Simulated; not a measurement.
# States layer by layer in three layers of Zr₂CCl₂ MXene

The density of states of three layers of Zr₂CCl₂ MXene, projected onto the atoms of each layer (PBE-D3(BJ), 24 × 24 k-points in the plane). Symbols along the top name the layers, the dashed line is the Fermi level. The brightest or darkest 1 % of values share one colour.

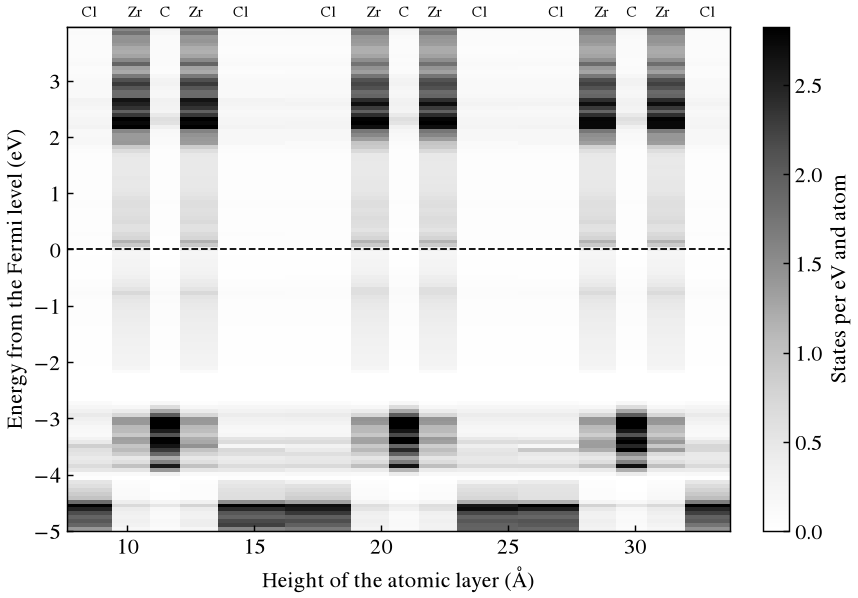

Within 1 eV of the Fermi level six of the Zr layers have the most states, 0.54 per eV and atom, and several layers, among them the Cl one at 26.9 Å, the fewest, 0.05. The sheet is a model: the run doesn't tell whether it can be made.

Unless a measurement is named, the values are calculated.

Measured cost: 1.8 min on 8 threads of Arm Neoverse N1, shared host (SCF and DOS, PBE-D3(BJ), Zr2CCl2, 15 atoms, k-mesh 24×24×1, cutoff 420 eV).
